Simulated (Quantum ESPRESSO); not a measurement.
# VN(001), 4 layers against a metal electrode, stepped through the charge of the slab, part 2 of 4

What law, if any, do the results for VN(001), 4 layers against a metal electrode follow against the charge of the slab?

Quantum ESPRESSO 7.5; plane-wave DFT, PBE, GBRV ultrasoft pseudopotentials.

So far. Step 2 (Variable-cell relaxation of the reference):  The last row is no step: it is a fresh SCF in the final cell with a new plane-wave basis, +0 meV from the row before.

## 3. Relaxing the ions of the reference

What the set-up leaves free in this member is relaxed.

System of this step: VN(001), 4 layers. The cell holds 8 atoms: 4 V and 4 N. Its edges and angles: a = 2.911 Å, b = 2.911 Å, c = 21.151 Å, α = 90.0°, β = 90.0°, γ = 90.0°. It derives from VN. Vacuum lies along c.

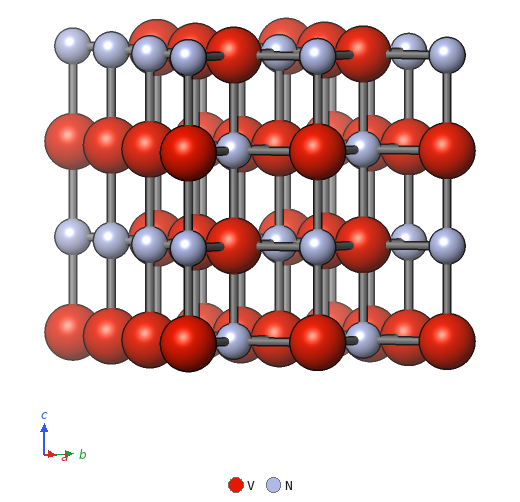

The cell of this step (vanadium red, nitrogen light blue). 3×2×1 cells are drawn. Some periodic images of atoms are drawn too.

File ref.relax.in:

```
&control
  prefix = 'ref.relax'
  outdir = './out'
  pseudo_dir = './pseudo'
  nstep = 40
  forc_conv_thr = 0.001
  calculation = 'relax'
/
&system
  ibrav = 0
  nat = 8
  ntyp = 2
  ecutwfc = 40
  ecutrho = 200
  occupations = 'smearing'
  smearing = 'mv'
  degauss = 0.02
/
&electrons
  conv_thr = 1e-08
  mixing_beta = 0.4
  electron_maxstep = 120
  mixing_mode = 'local-TF'
/
&ions
/
ATOMIC_SPECIES
  V   50.9415  v_pbe_v1.4.uspp.F.UPF
  N   14.0070  n_pbe_v1.2.uspp.F.UPF
CELL_PARAMETERS angstrom
  2.91069973600000 0.00000000000000 0.00000000000000
  0.00000000000000 2.91069973600000 0.00000000000000
  0.00000000000000 0.00000000000000 21.15133123523301
ATOMIC_POSITIONS crystal
  V   0.000000000000 0.000000000000 0.354107648725
  N   0.500000000000 0.500000000000 0.354107648725
  V   0.500000000000 0.500000000000 0.451369216242
  N   0.000000000000 0.000000000000 0.451369216242
  V   0.000000000000 0.000000000000 0.548630783758
  N   0.500000000000 0.500000000000 0.548630783758
  V   0.500000000000 0.500000000000 0.645892351275
  N   0.000000000000 0.000000000000 0.645892351275
K_POINTS automatic
  10 10 1 0 0 0
```

On the command line:

```console
$ OMP_NUM_THREADS=1 mpirun -n 4 pw.x -nk 4 -in ref.relax.in > ref.relax.out
```

The log of the run:

```text
[banner, memory and clock lines left out]
Program PWSCF v.7.5 starts

          URL

     Message from routine setup:
     using ibrav=0 with symmetry is DISCOURAGED, use correct ibrav instead

     G-vector sticks info

     bravais-lattice index     =            0
     lattice parameter (alat)  =       5.5004  a.u.
     unit-cell volume          =    1209.2863 (a.u.)^3
     number of atoms/cell      =            8
     number of atomic types    =            2
     number of electrons       =        72.00
     number of Kohn-Sham states=           43
     kinetic-energy cutoff     =      40.0000  Ry
     charge density cutoff     =     200.0000  Ry
     scf convergence threshold =      1.0E-08
     mixing beta               =       0.4000
     number of iterations used =            8  local-TF  mixing
     energy convergence thresh.=      1.0E-04
     force convergence thresh. =      1.0E-03
     Exchange-correlation= SLA  PW   PBE  PBE
                           (   1   4   3   4   0   0   0)
     nstep                     =           40

     celldm(1)=   5.500425  celldm(2)=   0.000000  celldm(3)=   0.000000
     celldm(4)=   0.000000  celldm(5)=   0.000000  celldm(6)=   0.000000

     crystal axes: (cart. coord. in units of alat)
               a(1) = (   1.000000   0.000000   0.000000 )
               a(2) = (   0.000000   1.000000   0.000000 )
               a(3) = (   0.000000   0.000000   7.266751 )

     reciprocal axes: (cart. coord. in units 2 pi/alat)
               b(1) = (  1.000000  0.000000  0.000000 )
               b(2) = (  0.000000  1.000000  0.000000 )
               b(3) = (  0.000000  0.000000  0.137613 )

     PseudoPot. # 1 for V  read from file:
     ./pseudo/v_pbe_v1.4.uspp.F.UPF
     Pseudo is Ultrasoft + core correction, Zval = 13.0
     Generated by new atomic code, or converted to UPF format
     Using radial grid of  853 points,  6 beta functions with:
                l(1) =   0
                l(2) =   0
                l(3) =   1
                l(4) =   1
                l(5) =   2
                l(6) =   2
     Q(r) pseudized with  8 coefficients,  rinner =    1.100   1.100   1.100
                                                       1.100   1.100

     PseudoPot. # 2 for N  read from file:
     ./pseudo/n_pbe_v1.2.uspp.F.UPF
     Pseudo is Ultrasoft + core correction, Zval =  5.0
     Generated by new atomic code, or converted to UPF format
     Using radial grid of  729 points,  4 beta functions with:
                l(1) =   0
                l(2) =   0
                l(3) =   1
                l(4) =   1
     Q(r) pseudized with  8 coefficients,  rinner =    0.900   0.900   0.900

     atomic species   valence    mass     pseudopotential
     V                13.00    50.94150     V ( 1.00)
     N                 5.00    14.00700     N ( 1.00)

     16 Sym. Ops., with inversion, found ( 8 have fractional translation)

   Cartesian axes

     site n.     atom                  positions (alat units)
         1        V      tau(   1) = (   0.0000000   0.0000000   2.5732122  )
         2        N      tau(   2) = (   0.5000000   0.5000000   2.5732122  )
         3        V      tau(   3) = (   0.5000000   0.5000000   3.2799879  )
         4        N      tau(   4) = (   0.0000000   0.0000000   3.2799879  )
         5        V      tau(   5) = (   0.0000000   0.0000000   3.9867635  )
         6        N      tau(   6) = (   0.5000000   0.5000000   3.9867635  )
         7        V      tau(   7) = (   0.5000000   0.5000000   4.6935391  )
         8        N      tau(   8) = (   0.0000000   0.0000000   4.6935391  )

     number of k points=    21  Marzari-Vanderbilt smearing, width (Ry)=  0.0200
                       cart. coord. in units 2pi/alat
        k(    1) = (   0.0000000   0.0000000   0.0000000), wk =   0.0200000
        k(    2) = (   0.0000000   0.1000000   0.0000000), wk =   0.0800000
        k(    3) = (   0.0000000   0.2000000   0.0000000), wk =   0.0800000
        k(    4) = (   0.0000000   0.3000000   0.0000000), wk =   0.0800000
        k(    5) = (   0.0000000   0.4000000   0.0000000), wk =   0.0800000
        k(    6) = (   0.0000000  -0.5000000   0.0000000), wk =   0.0400000
        k(    7) = (   0.1000000   0.1000000   0.0000000), wk =   0.0800000
        k(    8) = (   0.1000000   0.2000000   0.0000000), wk =   0.1600000
        k(    9) = (   0.1000000   0.3000000   0.0000000), wk =   0.1600000
        k(   10) = (   0.1000000   0.4000000   0.0000000), wk =   0.1600000
        k(   11) = (   0.1000000  -0.5000000   0.0000000), wk =   0.0800000
        k(   12) = (   0.2000000   0.2000000   0.0000000), wk =   0.0800000
        k(   13) = (   0.2000000   0.3000000   0.0000000), wk =   0.1600000
        k(   14) = (   0.2000000   0.4000000   0.0000000), wk =   0.1600000
        k(   15) = (   0.2000000  -0.5000000   0.0000000), wk =   0.0800000
        k(   16) = (   0.3000000   0.3000000   0.0000000), wk =   0.0800000
        k(   17) = (   0.3000000   0.4000000   0.0000000), wk =   0.1600000
        k(   18) = (   0.3000000  -0.5000000   0.0000000), wk =   0.0800000
        k(   19) = (   0.4000000   0.4000000   0.0000000), wk =   0.0800000
        k(   20) = (   0.4000000  -0.5000000   0.0000000), wk =   0.0800000
        k(   21) = (  -0.5000000  -0.5000000   0.0000000), wk =   0.0200000

     Dense  grid:    57931 G-vectors     FFT dimensions: (  30,  30, 180)

     Smooth grid:    41297 G-vectors     FFT dimensions: (  24,  24, 162)

     Check: negative core charge=   -0.000003

     Initial potential from superposition of free atoms

     starting charge      71.9951, renormalised to      72.0000

     negative rho (up, down):  5.135E-03 0.000E+00
     Starting wfcs are   56 randomized atomic wfcs

     per-process dynamical memory:    71.3 Mb

     Self-consistent Calculation

     iteration #  1     ecut=    40.00 Ry     beta= 0.40
     Davidson diagonalization with overlap
     ethr =  1.00E-02,  avg # of iterations =  2.0

     negative rho (up, down):  6.088E-03 0.000E+00

     total energy              =    -661.12795903 Ry
     estimated scf accuracy    <       4.98332146 Ry

     iteration #  2     ecut=    40.00 Ry     beta= 0.40
     Davidson diagonalization with overlap
     ethr =  6.92E-03,  avg # of iterations =  1.6

     negative rho (up, down):  6.429E-03 0.000E+00

     total energy              =    -661.21270188 Ry
     estimated scf accuracy    <       0.95475062 Ry

     iteration #  3     ecut=    40.00 Ry     beta= 0.40
     Davidson diagonalization with overlap
[...]
negative rho (up, down):  6.485E-03 0.000E+00

     total energy              =    -661.39038560 Ry
     estimated scf accuracy    <       0.00000019 Ry

     iteration #  6     ecut=    40.00 Ry     beta= 0.40
     Davidson diagonalization with overlap
     ethr =  2.64E-10,  avg # of iterations =  4.4

     negative rho (up, down):  6.486E-03 0.000E+00

     total energy              =    -661.39038564 Ry
     estimated scf accuracy    <       0.00000026 Ry

     iteration #  7     ecut=    40.00 Ry     beta= 0.40
     Davidson diagonalization with overlap
     ethr =  2.64E-10,  avg # of iterations =  2.0

     negative rho (up, down):  6.490E-03 0.000E+00

     total energy              =    -661.39038563 Ry
     estimated scf accuracy    <       0.00000002 Ry

     iteration #  8     ecut=    40.00 Ry     beta= 0.40
     Davidson diagonalization with overlap
     ethr =  2.30E-11,  avg # of iterations =  5.9

     negative rho (up, down):  6.491E-03 0.000E+00

     total energy              =    -661.39038564 Ry
     estimated scf accuracy    <       0.00000005 Ry

     iteration #  9     ecut=    40.00 Ry     beta= 0.40
     Davidson diagonalization with overlap
     ethr =  2.30E-11,  avg # of iterations =  2.1

     negative rho (up, down):  6.494E-03 0.000E+00

     total energy              =    -661.39038563 Ry
     estimated scf accuracy    <       0.00000002 Ry

     iteration # 10     ecut=    40.00 Ry     beta= 0.40
     Davidson diagonalization with overlap
     ethr =  2.30E-11,  avg # of iterations =  1.4

     negative rho (up, down):  6.497E-03 0.000E+00

     total energy              =    -661.39038563 Ry
     estimated scf accuracy    <          6.7E-09 Ry

     iteration # 11     ecut=    40.00 Ry     beta= 0.40
     Davidson diagonalization with overlap
     ethr =  9.37E-12,  avg # of iterations =  2.5

     negative rho (up, down):  6.498E-03 0.000E+00

     total energy              =    -661.39038563 Ry
     estimated scf accuracy    <          3.5E-09 Ry

     iteration # 12     ecut=    40.00 Ry     beta= 0.40
     Davidson diagonalization with overlap
     ethr =  4.85E-12,  avg # of iterations =  4.5

     negative rho (up, down):  6.499E-03 0.000E+00

     total energy              =    -661.39038563 Ry
     estimated scf accuracy    <          3.2E-10 Ry

     iteration # 13     ecut=    40.00 Ry     beta= 0.40
     Davidson diagonalization with overlap
     ethr =  4.38E-13,  avg # of iterations =  5.0

     negative rho (up, down):  6.498E-03 0.000E+00

     total energy              =    -661.39038563 Ry
     estimated scf accuracy    <          5.9E-10 Ry

     iteration # 14     ecut=    40.00 Ry     beta= 0.40
     Davidson diagonalization with overlap
     ethr =  4.38E-13,  avg # of iterations =  2.5

     negative rho (up, down):  6.499E-03 0.000E+00

     End of self-consistent calculation

          k = 0.0000 0.0000 0.0000 (  5201 PWs)   bands (ev):

   -60.4092 -60.3966 -60.3163 -60.2984 -34.3694 -34.3080 -34.2421 -34.2421
   -34.2126 -34.2126 -34.0880 -34.0798 -34.0798 -34.0578 -34.0578 -33.9840
   -12.6823 -11.7565 -10.8862 -10.8778  -2.0976  -0.6279   0.1652   0.8564
     1.0242   1.0242   1.2277   1.6223   1.6223   1.6699   2.4342   2.4342
     2.5329   2.5329   2.9859   3.4167   3.8031   3.8031   4.5150   4.6052
     4.7035   5.0085   5.0085

          k = 0.0000 0.1000 0.0000 (  5211 PWs)   bands (ev):

   -60.4043 -60.3923 -60.3158 -60.2987 -34.3649 -34.3300 -34.2586 -34.2542
   -34.2344 -34.2062 -34.0981 -34.0909 -34.0798 -34.0590 -34.0567 -33.9802
   -12.5524 -11.6433 -10.7889 -10.7712  -2.1009  -0.7950   0.0934   0.1839
     0.6789   0.6933   0.7829   1.1711   1.3041   1.6110   1.9515   2.0008
     2.4594   2.7334   3.5429   3.8430   3.8479   3.8535   4.5880   4.6537
     5.1421   5.1967   5.4893

          k = 0.0000 0.2000 0.0000 (  5193 PWs)   bands (ev):

   -60.3905 -60.3807 -60.3150 -60.3001 -34.3896 -34.3671 -34.3435 -34.2998
   -34.2132 -34.1886 -34.1386 -34.1179 -34.0805 -34.0634 -34.0336 -33.9825
   -12.1868 -11.3361 -10.5209 -10.4778  -2.1557  -1.5461  -0.5911  -0.5164
    -0.0083   0.0440   0.3255   0.3773   0.6089   0.6550   1.1121   1.1302
     3.3259   3.5669   4.0119   4.0423   4.3003   4.4496   4.6729   4.8133
     5.5641   5.7067   6.0102

          k = 0.0000 0.3000 0.0000 (  5191 PWs)   bands (ev):

   -60.3711 -60.3647 -60.3157 -60.3042 -34.4628 -34.4475 -34.3818 -34.3742
   -34.1827 -34.1640 -34.1638 -34.1115 -34.0844 -34.0728 -34.0231 -33.9995
   -11.6597 -10.9425 -10.1536 -10.0808  -2.5572  -2.4934  -1.4338  -1.3102
    -0.7469  -0.6387  -0.4339  -0.2363   0.3249   0.3841   0.3903   0.3975
     4.2636   4.3493   4.4099   4.4866   4.8719   5.0345   5.0757   5.1078
     5.8489   5.8747   5.9997

          k = 0.0000 0.4000 0.0000 (  5175 PWs)   bands (ev):

   -60.3508 -60.3484 -60.3193 -60.3123 -34.5206 -34.5158 -34.4379 -34.4324
   -34.1494 -34.1421 -34.1381 -34.0967 -34.0936 -34.0890 -34.0265 -34.0257
   -11.1030 -10.6622  -9.7998  -9.7312  -3.2947  -3.1422  -2.0795  -2.0571
    -1.0715  -1.0425  -0.9450  -0.6220  -0.0753  -0.0727   0.2294   0.2417
     4.7349   4.7766   5.1319   5.2444   5.2934   5.3628   5.5529   5.6317
     5.7249   5.7536   6.4185

          k = 0.0000-0.5000 0.0000 (  5172 PWs)   bands (ev):

   -60.3390 -60.3390 -60.3217 -60.3217 -34.5415 -34.5415 -34.4594 -34.4594
   -34.1240 -34.1240 -34.1066 -34.1066 -34.1046 -34.1046 -34.0356 -34.0356
   -10.7103 -10.7103  -9.6157  -9.6157  -3.5035  -3.5035  -2.3698  -2.3698
    -1.1519  -1.1519  -0.9271  -0.9271  -0.2345  -0.2345   0.1967   0.1967
     5.1492   5.1492   5.1527   5.1527   5.5500   5.5500   5.6529   5.6529
     6.0003   6.0003   6.3998

          k = 0.1000 0.1000 0.0000 (  5196 PWs)   bands (ev):

   -60.3994 -60.3882 -60.3152 -60.2988 -34.3601 -34.3391 -34.2672 -34.2646
   -34.2381 -34.2360 -34.0979 -34.0976 -34.0966 -34.0732 -34.0424 -33.9781
   -12.4313 -11.5408 -10.7007 -10.6741  -2.1009  -0.9341  -0.0734  -0.0318
     0.2473   0.5235   0.5653   0.7428   1.2226   1.2394   1.2449   1.6393
     2.9892   3.2693   3.5610   3.9863   4.1625   4.1939   4.6518   4.8809
     4.9675   5.3419   5.8196

          k = 0.1000 0.2000 0.0000 (  5182 PWs)   bands (ev):

   -60.3861 -60.3769 -60.3142 -60.2999 -34.3846 -34.3588 -34.3396 -34.3049
   -34.2355 -34.2274 -34.1396 -34.1169 -34.0976 -34.0818 -34.0238 -33.9826
   -12.0922 -11.2662 -10.4592 -10.4089  -2.1514  -1.5830  -0.7924  -0.6118
    -0.2228  -0.0828   0.2048   0.2394   0.4351   0.6687   0.8649   1.1053
     3.4395   3.7628   3.9675   4.4580   4.5393   4.6251   4.6666   5.1285
     5.4757   5.7200   6.0139

          k = 0.1000 0.3000 0.0000 (  5183 PWs)   bands (ev):

   -60.3673 -60.3613 -60.3144 -60.3033 -34.4541 -34.4366 -34.3786 -34.3723
   -34.2108 -34.2011 -34.1618 -34.1111 -34.1018 -34.0914 -34.0180 -34.0014
   -11.6085 -10.9245 -10.1308 -10.0562  -2.4814  -2.4796  -1.5175  -1.2843
    -0.7841  -0.7308  -0.3449  -0.3003   0.1826   0.3086   0.5314   0.5784
     3.5977   4.4745   4.5772   4.7187   4.9572   5.0885   5.2418   5.4713
     5.7788   5.7945   5.9964

          k = 0.1000 0.4000 0.0000 (  5171 PWs)   bands (ev):

   -60.3478 -60.3456 -60.3175 -60.3107 -34.5108 -34.5047 -34.4333 -34.4285
   -34.1769 -34.1684 -34.1441 -34.1157 -34.1059 -34.0921 -34.0294 -34.0257
   -11.1049 -10.6948  -9.8177  -9.7535  -3.1413  -3.0486  -2.0005  -1.9523
    -1.0613  -1.0389  -0.8212  -0.5861  -0.1207  -0.0918   0.3866   0.3888
     3.9912   4.6403   5.1819   5.2485   5.3679   5.4057   5.6250   5.6421
     5.8439   5.9317   6.3789

          k = 0.1000-0.5000 0.0000 (  5182 PWs)   bands (ev):

   -60.3367 -60.3367 -60.3194 -60.3194 -34.5310 -34.5310 -34.4545 -34.4545
   -34.1492 -34.1492 -34.1328 -34.1328 -34.0986 -34.0986 -34.0387 -34.0387
   -10.7513 -10.7513  -9.6568  -9.6568  -3.3425  -3.3425  -2.2194  -2.2194
    -1.1308  -1.1308  -0.8276  -0.8276  -0.2542  -0.2542   0.3449   0.3449
     4.4824   4.4824   5.1505   5.1505   5.6882   5.6882   5.7169   5.7169
     6.1553   6.1553   6.4572
[key lines of the parts left out:]
the Fermi energy is     4.8163 ev
convergence has been achieved in  12 iterations
```

The job ended after 10 min (4 MPI ranks of Arm Neoverse V1, shared host; peak memory 0.63 GiB).

The steps of the relaxation:

```tsv
step	energy less that of the first step (eV)	largest force (eV/Å)
1	0.0000	2.5086
2	-0.3429	1.7754
3	-0.5494	0.5860
4	-0.5958	0.6779
5	-0.6170	0.4618
6	-0.6316	0.1755
7	-0.6361	0.0857
8	-0.6368	0.0713
9	-0.6375	0.0714
10	-0.6384	0.0559
11	-0.6391	0.0396
12	-0.6392	0.0309
13	-0.6393	0.0175
```

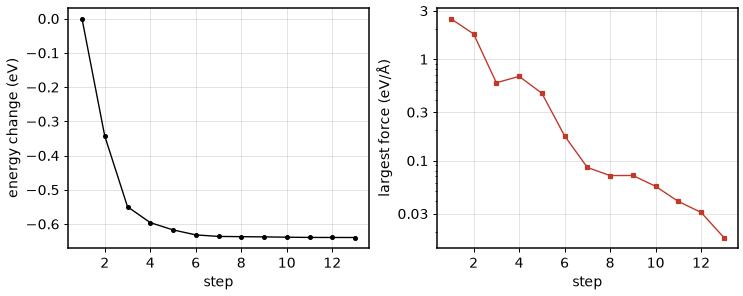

Energy and largest force along the relaxation.

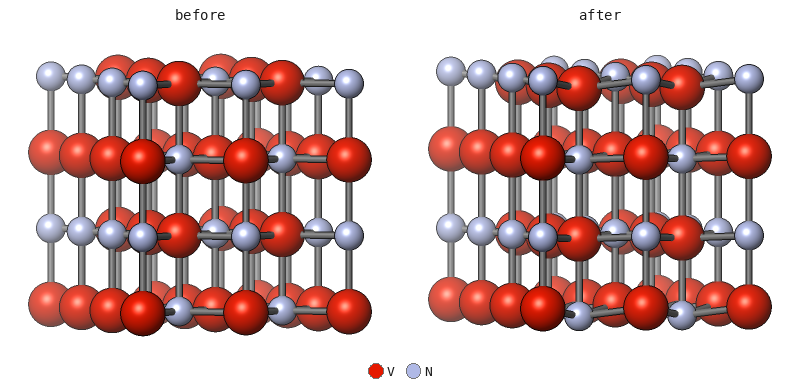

The structure before and after the relaxation, drawn at the same scale.

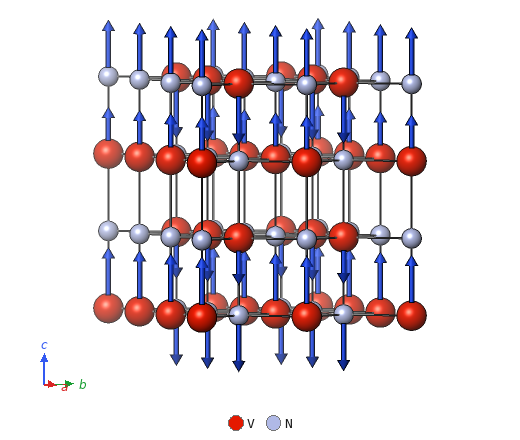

Displacements in the relaxation, exaggerated; the longest in the cell stands for 0.13 Å. 3×2×1 cells are drawn. Some periodic images of atoms are drawn too.

The atoms that moved most (Å):

```tsv
atom	dx	dy	dz	length
V1	0.000	0.000	0.131	0.131
V7	0.000	0.000	-0.131	0.131
N2	0.000	0.000	-0.130	0.130
N8	0.000	0.000	0.130	0.130
V3	0.000	0.000	-0.093	0.093
V5	0.000	0.000	0.093	0.093
```

The relaxed structure:

```cif
data_structure
_symmetry_space_group_name_H-M 'P 1'
_symmetry_Int_Tables_number 1
_cell_length_a 2.9107
_cell_length_b 2.9107
_cell_length_c 21.1513
_cell_angle_alpha 90.000
_cell_angle_beta 90.000
_cell_angle_gamma 90.000
_cell_volume 179.20
loop_
_atom_site_label
_atom_site_type_symbol
_atom_site_fract_x
_atom_site_fract_y
_atom_site_fract_z
_atom_site_occupancy
V1 V 0.00000 0.00000 0.36031 1
N2 N 0.50000 0.50000 0.34796 1
V3 V 0.50000 0.50000 0.44696 1
N4 N 0.00000 0.00000 0.45157 1
V5 V 0.00000 0.00000 0.55304 1
N6 N 0.50000 0.50000 0.54843 1
V7 V 0.50000 0.50000 0.63969 1
N8 N 0.00000 0.00000 0.65204 1
```

The relaxation lowers the energy by 80 meV an atom.

This step gave:

| Property | Result |
| --- | --- |
| free energy | -8998.6764 eV |
| Fermi energy | 4.819 eV |

(Part 2 of 4 ends here.)

[Logs are printed without paths, hosts, clocks, repeated set-up lines and the standing remarks that a program may print on its own settings, such as how far it seeks lower states.]

[Hosts, paths, dates, database ids (printed as entryN), source tags and the programs' standing remarks are cut or masked in the printed files.]

[Maps of the electrostatic potential energy from the unnamed code leave out the sawtooth potential of an applied field or a dipole correction, so their vacuum need not be flat; planar profiles and work functions include it.]
